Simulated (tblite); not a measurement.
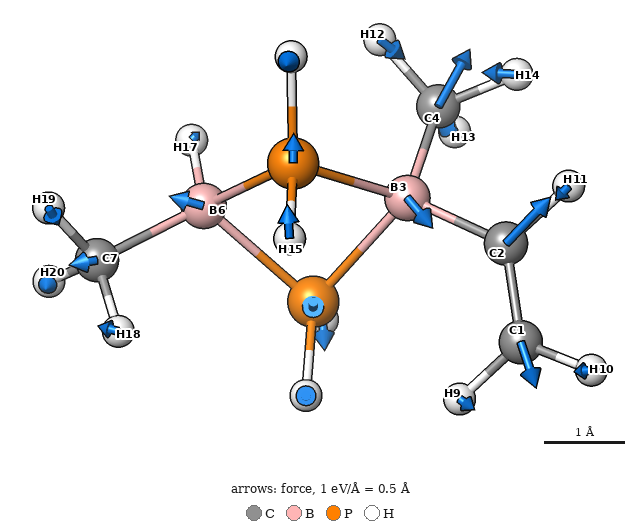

Starting geometry of C4H14B2P2 with the computed forces as blue arrows. The picture is a ball-and-stick view, seen at a tilt.

These are results of tblite, GFN2-xTB geometry optimisation, gas phase, not measurements. 

> Is this structure relaxed? If not, where do the atoms go?

It isn't relaxed: the largest force vector, on a C atom, is 1.81 eV/Å. The final displacements have little in common with the starting forces (cosine between the two patterns 0.27). The atom that moves furthest after the best rigid fit is an H atom (0.78 Å). Largest moves by element: H 0.78 Å, P 0.29 Å, C 0.29 Å, B 0.18 Å. Some distances before and after: B–P 1.907 → 1.991 Å, B–P 1.887 → 1.970 Å, B–C 1.569 → 1.625 Å, B–C 1.557 → 1.586 Å. Bond angles that change, for instance: H–P–H 117.3° → 96.4°, H–P–H 113.3° → 96.6°, B–P–H 113.3° → 122.0°. Among other motions, torsion angles change about B–C by about 35°, B–C by about 30°. The energy falls by 24.1 kcal/mol in 168 geometry steps. The run took 1.2 s on 1 thread of Arm Neoverse V2 (shared host).
